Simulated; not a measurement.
A series of calculations on WH$_{3}$O$_{2}$ClF$_{3}$

Part 1: Relaxation

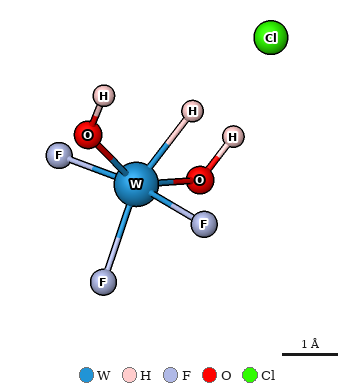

This is the input geometry for a relaxation of WH3O2ClF3 (multiplicity 2). Style: ball-and-stick. Shown from a free direction.

The run was meant to prepare an end point of a later path (reaction) calculation, from a guessed geometry; whether the relaxed structure still is that end point isn't judged here.

The calculation used UKS PBE/def2-SVP.

Input
```yaml
crystal:
  periodic: [false, false, false]
  atoms:
    - { symbol: W, position_ang: [0.075155, -0.02556, -0.29521] }
    - { symbol: H, position_ang: [-0.516709, 0.387547, 1.295476] }
    - { symbol: F, position_ang: [1.938093, 0.163043, -0.415011] }
    - { symbol: O, position_ang: [-0.005949, 1.849396, -0.250276] }
    - { symbol: H, position_ang: [-0.397428, 2.466149, 0.395539] }
    - { symbol: F, position_ang: [-1.80718, -0.143418, -0.452234] }
    - { symbol: O, position_ang: [0.273738, -1.599018, 0.636233] }
    - { symbol: H, position_ang: [0.209443, -1.653789, 1.652346] }
    - { symbol: F, position_ang: [-0.027971, -0.583748, -2.101642] }
    - { symbol: Cl, position_ang: [0.006106, -0.860603, 3.457081] }
magnetization:
  spin_polarized: true
  initial_magnetization: 1
basis:
  gaussian: { orbitals: def2-SVP }
hamiltonian:
  xc: pbe
relax:
  f_tol: 0.03
  max_steps: 50
```

Command:
```bash
dft run input.yaml --threads 4 --pin off --max-ram 5120MiB --backend cpu --events-out ev --progress --plain --runs-dir out
```

What does the optimiser find from here?

The energy falls by 2.018 eV in 25 geometry steps. The largest force component goes from 1.2 to 0.0089 eV/Å. The atom that moves furthest after the best rigid fit is H2 (1.56 Å). Largest moves by element: H 1.56 Å, Cl 1.51 Å, O 1.41 Å, F 1.14 Å, W 0.42 Å. Some distances before and after: W1–H2 1.747 → 3.112 Å, H2–Cl10 2.550 → 1.336 Å, H8–Cl10 1.982 → 2.143 Å, W1–F6 1.893 → 1.988 Å. New bonds form, among them: H2–Cl10 (2.55 → 1.34 Å). Bonds break, among them: W1–H2 (1.75 → 3.11 Å). Bond angles that change, for instance: O4–W1–O7 147.9° → 109.1°, O7–W1–F9 103.7° → 133.4°, W1–O4–H5 131.7° → 113.6°. Among other motions, groups turn about W1–O7 by about 105°, W1–O4 by about 60°.

Final geometry:

```xyz
10

W     0.4495    0.0730   -0.4680
H    -1.5507   -0.6683    1.7983
F     2.0321   -0.1837   -1.4715
O     0.4247    1.9551   -0.3681
H    -0.3790    2.3164    0.0763
F    -1.2918    0.2846    0.4683
O     1.1732   -0.6092    1.0968
H     0.6388   -1.0086    1.8432
F    -0.5340   -0.6850   -1.8630
Cl   -1.2156   -1.4742    2.8100
```

After the run, drawn alike:

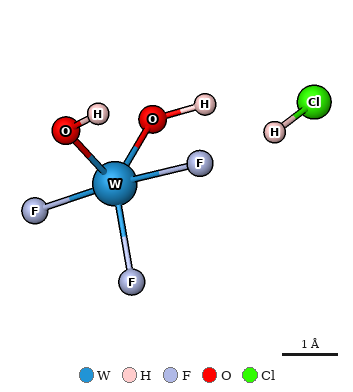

Part 2: Relaxation

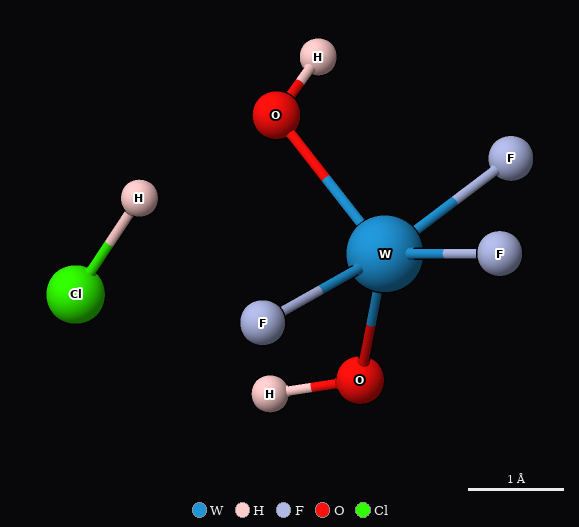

WH3O2ClF3 (multiplicity 2), before the relaxation. The picture is a ball-and-stick view, seen at a tilt.

The run was meant to prepare an end point of a later path (reaction) calculation, from a guessed geometry; whether the relaxed structure still is that end point isn't judged here.

The calculation used UKS PBE/def2-SVP.

The input:
```yaml
crystal:
  periodic: [false, false, false]
  atoms:
    - { symbol: W, position_ang: [0.03515, -0.162761, -0.583134] }
    - { symbol: H, position_ang: [0.270995, 0.747796, 2.184209] }
    - { symbol: F, position_ang: [1.915414, -0.137594, -0.248521] }
    - { symbol: O, position_ang: [-0.302362, 1.35226, 0.549963] }
    - { symbol: H, position_ang: [-1.253962, 1.618104, 0.549293] }
    - { symbol: F, position_ang: [-1.78644, 0.126737, -1.120088] }
    - { symbol: O, position_ang: [-0.256027, -1.664357, 0.46104] }
    - { symbol: H, position_ang: [0.091906, -1.616552, 1.400514] }
    - { symbol: F, position_ang: [0.452226, -0.099444, -2.407201] }
    - { symbol: Cl, position_ang: [0.580399, -0.164188, 3.136225] }
magnetization:
  spin_polarized: true
  initial_magnetization: 1
basis:
  gaussian: { orbitals: def2-SVP }
hamiltonian:
  xc: pbe
relax:
  f_tol: 0.03
  max_steps: 50
output:
  orbitals: {}
```

Command:
```bash
dft run input.yaml --threads 4 --pin off --max-ram 5120MiB --backend cpu --events-out ev --progress --plain --runs-dir out
```

Q: Predict the outcome.

A: After 5 accepted moves (6 points after the start) the energy has fallen by 0.016 eV. The largest force component goes from 0.49 to 0.016 eV/Å. The line search rejected the trial step at point 3 of the run, counted from 0. H2 moves most after the best rigid fit: 0.11 Å. By element the largest moves are H 0.11 Å, Cl 0.04 Å, F 0.03 Å, O 0.02 Å, W 0.01 Å. Among the contacts that change: W1–H2 2.923 → 3.046 Å, H2–Cl10 1.354 → 1.320 Å, O7–H8 1.003 → 0.997 Å, W1–O4 1.922 → 1.916 Å. The run took 53 s on 4 threads of Arm Neoverse N1 (shared host), peak memory 0.26 GiB.

The structure at the end:

```xyz
10

W     0.0307   -0.1637   -0.5948
H     0.2937    0.7689    2.2933
F     1.9119   -0.1320   -0.2682
O    -0.3041    1.3543    0.5252
H    -1.2554    1.6211    0.5149
F    -1.7891    0.1320   -1.1369
O    -0.2631   -1.6610    0.4586
H     0.1173   -1.6300    1.3792
F     0.4370   -0.1148   -2.4232
Cl    0.5683   -0.1748    3.1741
```

The end point in the same view:

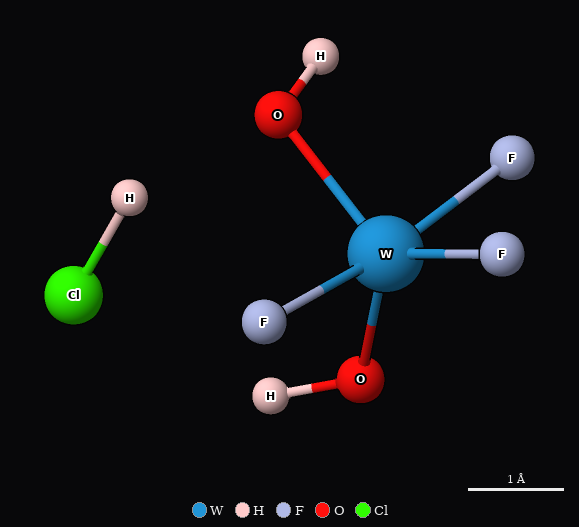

Part 3: Path

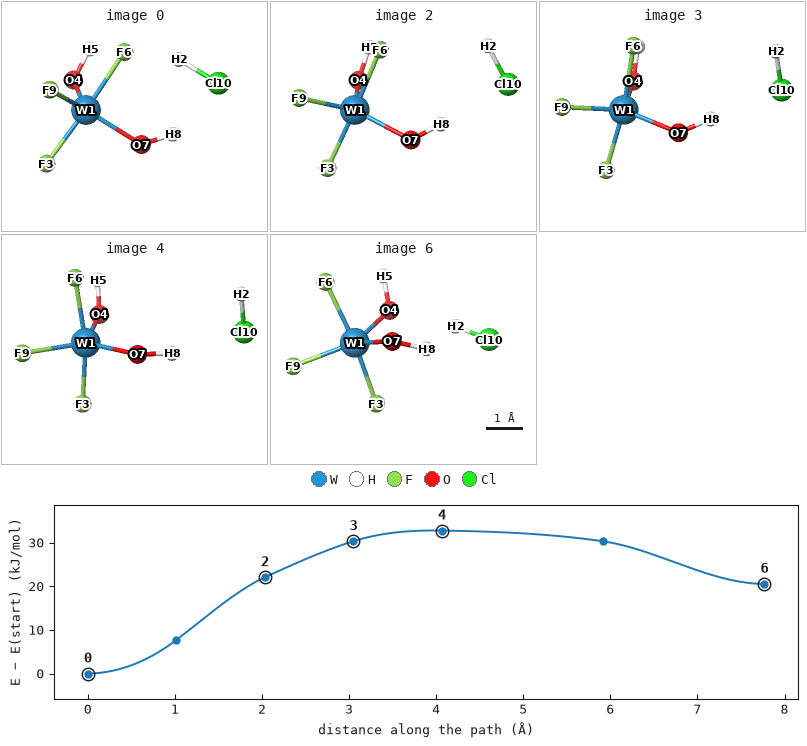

A nudged-elastic-band calculation for WH₃O₂ClF₃ (multiplicity 2). Images are numbered from 0 (start) to 6 (end). Style: ball-and-stick. Shown from a free direction.

Theory: UKS PBE/def2-SVP. Run with 5 movable images; climbing image; force threshold 0.05 eV/Å; iteration limit 60; starting path through a guess of the saddle point.

Read off the barrier and say what moves.

Answer. No bond forms or breaks between the ends. Bond angles that change up to the highest image, for instance: F3–W1–F6 175.6° → 165.0°, F3–W1–O4 100.1° → 90.9°. Forward barrier 32.8 kJ/mol, backward barrier 12.2 kJ/mol, with image 4 at the top; the reaction energy is +20.6 kJ/mol. The band converged in 37 iterations. The largest component of the band force went from 14 to 0.041 eV/Å. The climbing image converged on the top of the path. Its vibrational analysis gives no imaginary modes over 30i cm⁻¹, so it isn't confirmed as a transition state.

Cost: 19 min on 4 threads of Arm Neoverse N1, with other jobs on the host, peak memory 0.42 GiB.
